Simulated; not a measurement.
## Electronic structure of C2H9NOSi (SMILES C[SiH2]OCN) in real space

The calculation's input:

```
crystal:
  periodic: [false, false, false]
  atoms:
    - {symbol: C, position_ang: [-1.067229, 1.775386, 0.984510]}
    - {symbol: Si, position_ang: [0.555208, 0.858841, 0.935921]}
    - {symbol: O, position_ang: [0.786548, 0.051472, -0.479351]}
    - {symbol: C, position_ang: [0.063564, -1.098497, -0.843253]}
    - {symbol: N, position_ang: [0.840330, -1.862899, -1.771892]}
    - {symbol: H, position_ang: [-1.161918, 2.327750, 1.923845]}
    - {symbol: H, position_ang: [-1.137808, 2.490494, 0.161507]}
    - {symbol: H, position_ang: [-1.914895, 1.088707, 0.915600]}
    - {symbol: H, position_ang: [0.595288, -0.114345, 2.069006]}
    - {symbol: H, position_ang: [1.694133, 1.802656, 1.045900]}
    - {symbol: H, position_ang: [-0.204223, -1.651818, 0.074874]}
    - {symbol: H, position_ang: [-0.868969, -0.810837, -1.344142]}
    - {symbol: H, position_ang: [1.547582, -2.418024, -1.309878]}
    - {symbol: H, position_ang: [0.259388, -2.468086, -2.333748]}
basis:
  gaussian: {orbitals: def2-TZVPP}
hamiltonian: {xc: pbe0, dispersion: d4}
output: {orbitals: {seedname: orbitals}}
```

Run with:

```sh
dft run in.yaml --threads 4 --pin off --events-out ev --progress --plain --max-ram 10444MiB
```

Geometry: PBE0-D4/def2-TZVP.

These are results of an electronic-structure code, RKS PBE0-D4/def2-TZVPP, not measurements.

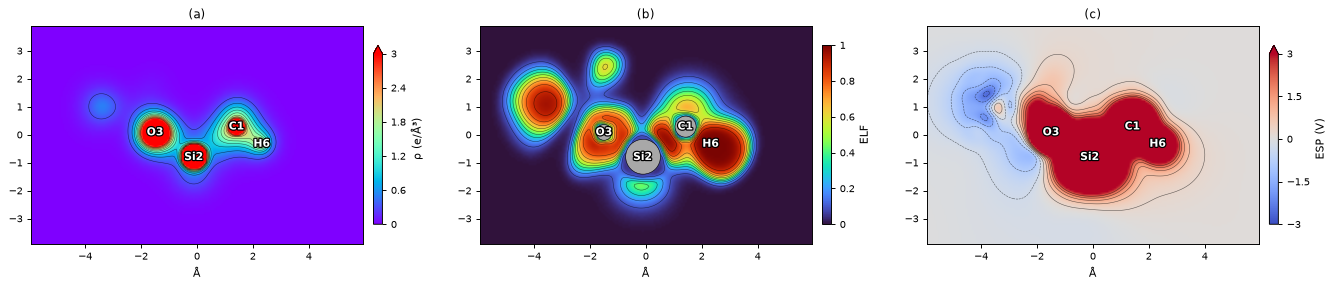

Figure 1. (a) electron density; (b) electron localisation function; (c) molecular electrostatic potential on the plane of atoms Si2, C1 and H6. Grey discs cover the atomic cores in the ELF map.

What do the fields say about this system?

- The section cuts through C, Si, O and H sites.
- Si–O (1.65 Å): the density is about 1.2 e/Å³ at the midpoint; the ELF peaks at about 0.85 between the atoms (a polar covalent bond).
- C–Si (1.86 Å): ρ is about 0.99 e/Å³ halfway; the ELF peaks at about 0.95 between the atoms, as expected for a covalent bond.
- C–H (1.09 Å): ρ is about 1.9 e/Å³ halfway; the ELF climbs to about 1 towards the hydrogen, as it does in any bond to H; a covalent bond by its length.
- The ELF also peaks beside O3 and N5, away from the bonds: lone-pair regions.
- In this plane, outside the dense part of the molecule, the potential is most negative (−2.1 V) near N5, which lies off the plane.

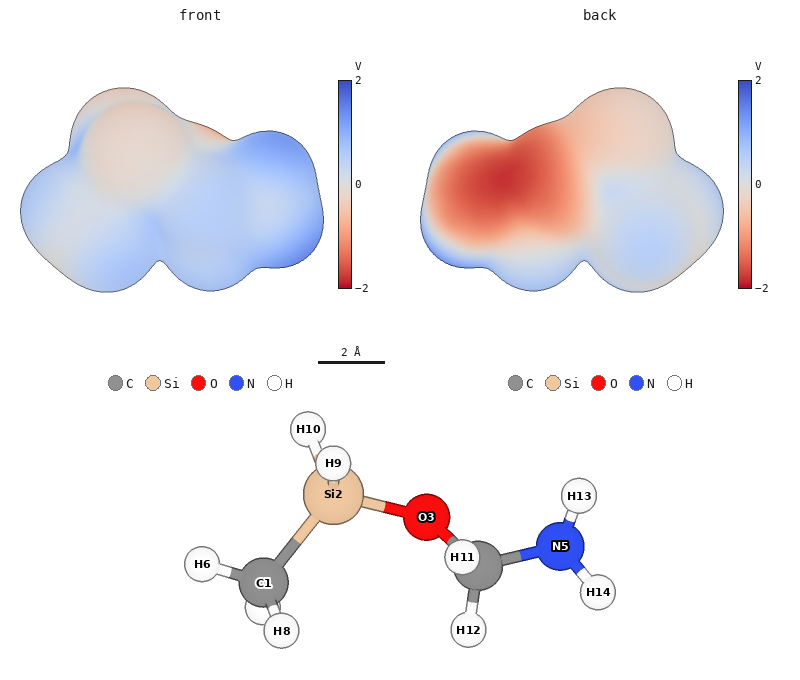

Figure 2. The electrostatic potential painted on the density surface at 0.001 e/bohr³, seen from the front and from behind; red is negative and blue positive. The bare structure is drawn below in the same view.

Where is the surface potential most negative and most positive?

The most negative region (about −1.8 V) lies over O3 and N5, the most positive (about +1.3 V) over H14.

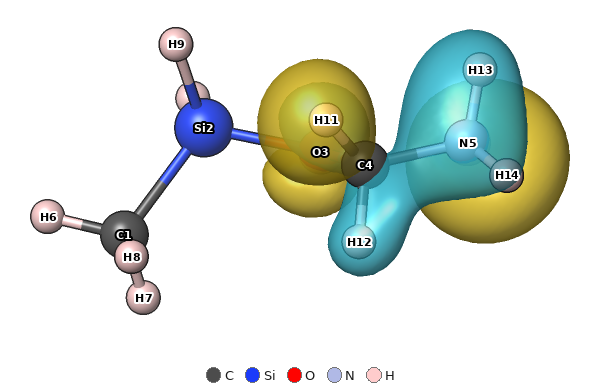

Figure 3. The HOMO at ±0.1 Å⁻³ᐟ² (yellow and cyan are the two phases), seen at a tilt.

What is the character of this orbital?

It lies mainly on N5 (about 60 %), C4 (about 10 %), O3 (about 10 %) and H11 (about 10 %). Its energy is −7.15 eV.

Timing: the PBE0-D4/def2-TZVPP single point behind this (14 atoms in its input) took 2.6 s of wall time on 4 threads of Intel Xeon Platinum 8488C. The host was shared, and the program was a development build.
